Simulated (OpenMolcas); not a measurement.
# One shape, several levels: CH5Ga (GaH2Me)

Wanted: a comparison of 4 runs (B3LYP/6-31G*, PBE0/def2-SVP, PBE0/def2-SVPD) of CH5Ga (GaH2Me). 

The calculation is run with OpenMolcas 26.06.

9 further runs of the same task are left out: 1 that didn't finish, 8 set aside as unsound or not needed.

## 1. Starting point

CH5Ga has 7 atoms, charge 0, and is taken as a singlet. As SMILES, `[H][Ga]([H])[CH3]`. Geometry: a GFN2-xTB relaxation, a rough one for these elements and not checked as a minimum.

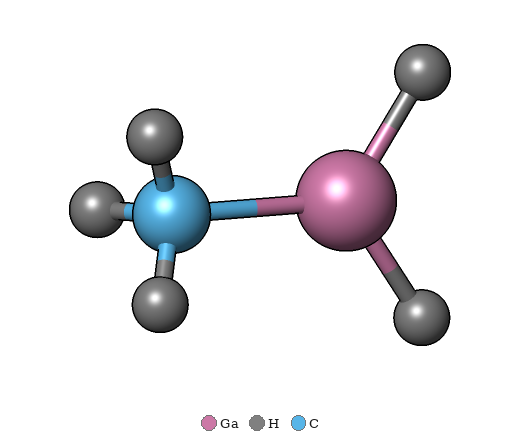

The structure, seen from a chosen angle (gallium pink, hydrogen grey, carbon blue).

## 2. Energy and gradient at B3LYP/6-31G(d) (spherical functions) (run 1)

Input file geom.xyz:

```xyz
7

Ga     0.530950     0.929410     0.001880
H      2.107200     1.037040     0.032620
H     -0.161530     2.348530    -0.037430
C     -0.472660    -0.822080     0.002660
H     -0.574060    -1.221230    -1.011230
H     -1.480470    -0.696670     0.410990
H      0.050570    -1.574990     0.600500
```

Input file job.input:

```
* CH5Ga Kohn-Sham DFT

&GATEWAY
  BasLib=$CurrDir
  Coord=geom.xyz
  Basis=6-31Gs
  Group=NoSym

&SEWARD
  GridInput
  Grid=UltraFine
  End of Grid

&SCF
  KSDFT=B3LYP
  Thresholds=1e-10 1e-07 1e-07 1e-05
  PrOrbitals=0

&ALASKA
```

The basis set 6-31G* is read from a file made from the Basis Set Exchange's data (not shown).

The run is started by

```
$ export MOLCAS_MEM=1860
$ pymolcas job.input > job.log
```

The log of the run:

```text
--- Start Module: gateway ---
[...]
--- Stop Module: gateway /rc=_RC_ALL_IS_WELL_ ---
[...]
      Basis functions           56
[...]
--- Start Module: scf ---
[...]
       Convergence after  11 Iterations
[...]
::    Total KS-DFT energy                           -1965.7159602434
[...]
      Total spin, S                                     0.0000000000
[...]
      Total electronic charge=   42.000000
      Total            charge=   -0.000000
[...]
      Dipole Moment (debye):
      Origin of the operator (angstrom)=    0.3590    0.6292    0.0018
                   X= -4.6816E-01               Y= -7.9947E-01               Z= -2.0529E-03           Total=  9.2646E-01
      Quadrupole Moment (debye*angstrom):
[...]
--- Stop Module: scf /rc=_RC_ALL_IS_WELL_ ---
[...]
--- Start Module: alaska ---
[...]
 *              Molecular gradients               *
 **************************************************
  Irreducible representation: a
 ------------------------------------------------------------------------------------------
                              X                       Y                       Z
 ------------------------------------------------------------------------------------------
  GA1               2.76167710027231E-03    5.86838018294245E-03    9.65326844813624E-04
  H2               -2.36562346056424E-03    3.75048678125833E-03   -1.65508875145909E-04
  H3                4.57604614494622E-03   -1.88141833922906E-04    4.66675155287311E-05
  C4               -2.22223750637074E-03   -6.26771598373033E-03   -3.68065786881050E-03
  H5               -1.17496086141744E-03   -1.30053481025616E-03    2.28617926550845E-03
  H6               -1.05214790885100E-04   -1.20580682173793E-03    3.90614323067862E-04
  H7               -1.46968662598312E-03   -6.56667514558507E-04    1.57378795026197E-04
 ------------------------------------------------------------------------------------------
--- Stop Module: alaska /rc=_RC_ALL_IS_WELL_ ---
[...]
```

It took 14 s on 1 thread of Arm Neoverse V2, shared host; peak memory 0.39 GiB.

## 3. Energy and forces at B3LYP/6-31G(d) (Cartesian functions) (run 2)

Input file run.inp:

```
&GATEWAY
BASLIB
$CurrDir
COORD
7
angstrom
Ga       0.530950       0.929410       0.001880
H        2.107200       1.037040       0.032620
H       -0.161530       2.348530      -0.037430
C       -0.472660      -0.822080       0.002660
H       -0.574060      -1.221230      -1.011230
H       -1.480470      -0.696670       0.410990
H        0.050570      -1.574990       0.600500
BASIS
6-31Gs
GROUP
NoSym
&SEWARD
GRIDINPUT
Grid=UltraFine
End of Grid
&SCF
KSDFT
B3LYP
THRESHOLDS
1e-10 1e-07 1e-07 1e-05
PRORBITALS
1 2
&ALASKA
```

The basis set 6-31G* is read from a file made from the Basis Set Exchange's data (not shown).

The run is started by

```
$ export MOLCAS_MEM=1860
$ pymolcas run.inp > run.log
```

The log of the run:

```text
--- Start Module: gateway ---
[...]
--- Stop Module: gateway /rc=_RC_ALL_IS_WELL_ ---
[...]
      Basis functions           60
[...]
--- Start Module: scf ---
[...]
       Convergence after  11 Iterations
[...]
::    Total KS-DFT energy                           -1965.7216901321
[...]
      Total spin, S                                     0.0000000000
[...]
      Total electronic charge=   42.000000
      Total            charge=   -0.000000
[...]
      Dipole Moment (debye):
      Origin of the operator (angstrom)=    0.3590    0.6292    0.0018
                   X= -4.6380E-01               Y= -7.9155E-01               Z= -1.4471E-03           Total=  9.1742E-01
      Quadrupole Moment (debye*angstrom):
[...]
--- Stop Module: scf /rc=_RC_ALL_IS_WELL_ ---
[...]
--- Start Module: alaska ---
[...]
 *              Molecular gradients               *
 **************************************************
  Irreducible representation: a
 ------------------------------------------------------------------------------------------
                              X                       Y                       Z
 ------------------------------------------------------------------------------------------
  GA1               2.44816019003302E-03    5.32714965916092E-03    9.56790630359770E-04
  H2               -1.55872785045919E-03    3.87417002909662E-03   -1.49915933747233E-04
  H3                4.28266023147916E-03    5.78744761210004E-04    2.82299959910026E-05
  C4               -2.59717015166050E-03   -6.92007074600021E-03   -3.66719932967523E-03
  H5               -1.10330950207238E-03   -1.19281547518124E-03    2.21097792467662E-03
  H6               -1.12087151117990E-04   -1.07687611450757E-03    4.20152033243415E-04
  H7               -1.35952576619869E-03   -5.90302113734342E-04    2.00964679150761E-04
 ------------------------------------------------------------------------------------------
--- Stop Module: alaska /rc=_RC_ALL_IS_WELL_ ---
[...]
```

Run time: 14 s. Hardware: 1 thread of Arm Neoverse V2, shared host; peak memory 0.39 GiB.

## 4. Energy and forces at PBE0/def2-SVP (run 3)

Input file mol.inp:

```
* CH5Ga Kohn-Sham DFT

&gateway
  baslib
  $CurrDir
  coord
  7
  bohr
  Ga     1.00335009     1.75633036     0.00355269
  H      3.98203089     1.95972158     0.06164287
  H     -0.30524746     4.43807850    -0.07073245
  C     -0.89319795    -1.55350605     0.00502667
  H     -1.08481618    -2.30779024    -1.91094775
  H     -2.79768284    -1.31651550     0.77665854
  H      0.09556345    -2.97629975     1.13478054
  basis
  def2-SVP
  group
  NoSym

&seward
  gridinput
  Grid=UltraFine
  End of Grid

&scf
  ksdft
  PBE0
  thresholds
  1e-10 1e-07 1e-07 1e-05
  prorbitals
  0

&alaska
```

The basis set def2-SVP is read from a file made from the Basis Set Exchange's data (not shown).

The run is started by

```
$ export MOLCAS_MEM=1860
$ pymolcas mol.inp > mol.log
```

The log of the run:

```text
--- Start Module: gateway ---
[...]
--- Stop Module: gateway /rc=_RC_ALL_IS_WELL_ ---
[...]
      Basis functions           71
[...]
--- Start Module: scf ---
[...]
       Convergence after  13 Iterations
[...]
::    Total KS-DFT energy                           -1965.3581885808
[...]
      Total spin, S                                     0.0000000000
[...]
      Total electronic charge=   42.000000
      Total            charge=   -0.000000
[...]
      Dipole Moment (debye):
      Origin of the operator (angstrom)=    0.3590    0.6292    0.0018
                   X= -4.5726E-01               Y= -7.7905E-01               Z= -1.1227E-03           Total=  9.0333E-01
      Quadrupole Moment (debye*angstrom):
[...]
--- Stop Module: scf /rc=_RC_ALL_IS_WELL_ ---
[...]
--- Start Module: alaska ---
[...]
 *              Molecular gradients               *
 **************************************************
  Irreducible representation: a
 ------------------------------------------------------------------------------------------
                              X                       Y                       Z
 ------------------------------------------------------------------------------------------
  GA1               3.19508731775997E-03    6.66226775854639E-03    9.48826568892058E-04
  H2                2.60717032531943E-05    4.27184181760165E-03   -1.07371504005818E-04
  H3                3.83692321533813E-03    2.15153240727428E-03    7.91947501130319E-06
  C4               -6.91839862665766E-03   -1.44839293753485E-02   -3.70497582569044E-03
  H5               -6.44959935715339E-04    3.90046346235629E-04    5.69146985653823E-03
  H6                3.60895604907174E-03   -1.30132260736443E-03   -9.79542180014281E-04
  H7               -3.10367972310166E-03    2.30956365304191E-03   -1.85632639075894E-03
 ------------------------------------------------------------------------------------------
--- Stop Module: alaska /rc=_RC_ALL_IS_WELL_ ---
[...]
```

Run time: 18 s. Hardware: 1 thread of Arm Neoverse V2, shared host; peak memory 0.42 GiB.

## 5. Energy and gradient at PBE0/def2-SVPD (run 4)

Input file calc.inp:

```
&gateway
baslib
$CurrDir
coord
7
bohr
Ga     1.00335009     1.75633036     0.00355269
H      3.98203089     1.95972158     0.06164287
H     -0.30524746     4.43807850    -0.07073245
C     -0.89319795    -1.55350605     0.00502667
H     -1.08481618    -2.30779024    -1.91094775
H     -2.79768284    -1.31651550     0.77665854
H      0.09556345    -2.97629975     1.13478054
basis
def2-SVPD
group
NoSym
&seward
gridinput
Grid=UltraFine
End of Grid
&scf
ksdft
PBE0
thresholds
1e-10 1e-07 1e-07 1e-05
prorbitals
1
&alaska
```

The basis set def2-SVPD is read from a file made from the Basis Set Exchange's data (not shown).

The run is started by

```
$ export MOLCAS_MEM=1860
$ pymolcas calc.inp > calc.log
```

The log of the run:

```text
--- Start Module: gateway ---
[...]
--- Stop Module: gateway /rc=_RC_ALL_IS_WELL_ ---
[...]
      Basis functions           98
[...]
--- Start Module: scf ---
[...]
       Convergence after  13 Iterations
[...]
::    Total KS-DFT energy                           -1965.3614937650
[...]
      Total spin, S                                     0.0000000000
[...]
      Total electronic charge=   42.000000
      Total            charge=   -0.000000
[...]
      Dipole Moment (debye):
      Origin of the operator (angstrom)=    0.3590    0.6292    0.0018
                   X= -4.2632E-01               Y= -7.2233E-01               Z=  4.4744E-03           Total=  8.3877E-01
      Quadrupole Moment (debye*angstrom):
[...]
--- Stop Module: scf /rc=_RC_ALL_IS_WELL_ ---
[...]
--- Start Module: alaska ---
[...]
 *              Molecular gradients               *
 **************************************************
  Irreducible representation: a
 ------------------------------------------------------------------------------------------
                              X                       Y                       Z
 ------------------------------------------------------------------------------------------
  GA1               2.99891438138733E-03    6.31749983084617E-03    9.01687582794630E-04
  H2                6.39299044226327E-04    4.28672063112268E-03   -9.50004577745800E-05
  H3                3.54987306162613E-03    2.69274527072483E-03   -7.49409508943311E-06
  C4               -7.24034768616377E-03   -1.49188475689765E-02   -3.43998517922206E-03
  H5               -5.18200879444430E-04    4.38565193299656E-04    5.00780368194853E-03
  H6                3.16071394953799E-03   -9.39206184383354E-04   -8.03825542990744E-04
  H7               -2.59025187114625E-03    2.12252282734493E-03   -1.56318598969607E-03
 ------------------------------------------------------------------------------------------
--- Stop Module: alaska /rc=_RC_ALL_IS_WELL_ ---
[...]
```

It took 33 s on 1 thread of Arm Neoverse V2, shared host; peak memory 0.54 GiB.

## 6. Overview of the runs

```
run                               level  Cartesian functions   energy (Eh)  dipole moment (D)  HOMO energy (eV)  LUMO energy (eV)  wall time
  1  B3LYP/6-31G* (spherical functions)                   no  -1965.715960               0.93             -7.77             -1.66       14 s
  2  B3LYP/6-31G* (Cartesian functions)                  yes  -1965.721690               0.92             -7.76             -1.65       14 s
  3                       PBE0/def2-SVP                   no  -1965.358189               0.90             -8.04             -1.40       18 s
  4                      PBE0/def2-SVPD                   no  -1965.361494               0.84             -8.08             -1.44       33 s
```

## 7. Summary of results

| quantity | value |
| --- | --- |
| run 4: total energy | -1965.36149 Eh |
| run 4: dipole moment | 0.84 D |
| run 4: HOMO energy | -8.08 eV |
| run 4: LUMO energy | -1.44 eV |
| run 4: HOMO–LUMO gap | 6.64 eV |
| run 4: largest force on an atom | 0.871 eV/Å |

The dipole moment (its size) runs from 0.84 D (PBE0/def2-SVPD) to 0.93 D (B3LYP/6-31G*). The two ends differ in method and basis. The HOMO–LUMO gap runs from 6.11 eV (B3LYP/6-31G*) to 6.64 eV (PBE0/def2-SVP). Totals of different functionals can't be ranked against each other. All runs together took 80 s, the longest 33 s.
